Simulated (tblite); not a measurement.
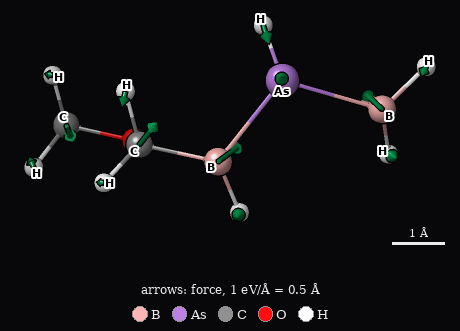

Starting geometry of C2H9AsB2O with the computed forces as green arrows. A ball-and-stick model, seen at a tilt.

Level of theory: GFN2-xTB geometry optimisation, gas phase in tblite 0.8.0. 

Question: What follows when this structure is relaxed?

Answer: It isn't relaxed: the largest force vector, on a B atom, is 2.18 eV/Å. The final displacements have little in common with the starting forces (cosine between the two patterns 0.18). The largest move after the best rigid fit is that of an H atom, 1.98 Å. By element the largest moves are H 1.98 Å, O 0.82 Å, B 0.69 Å, As 0.44 Å, C 0.38 Å. Among the contacts that change: As–B 2.045 → 1.939 Å, As–B 2.020 → 1.940 Å, As–H 1.568 → 1.492 Å, C–H 1.130 → 1.104 Å. Bond angles that change, for instance: B–As–B 110.3° → 93.2°, C–O–C 108.1° → 113.7°, B–C–O 106.1° → 110.7°. Over 210 geometry steps the energy falls by 1.563 eV.

Run time: the GFN2-xTB geometry optimisation behind this (15 atoms in its input) took 2.1 s of wall time on one thread of Arm Neoverse N1, with a peak memory of 0.18 GiB. The host was shared, so the time is rough.
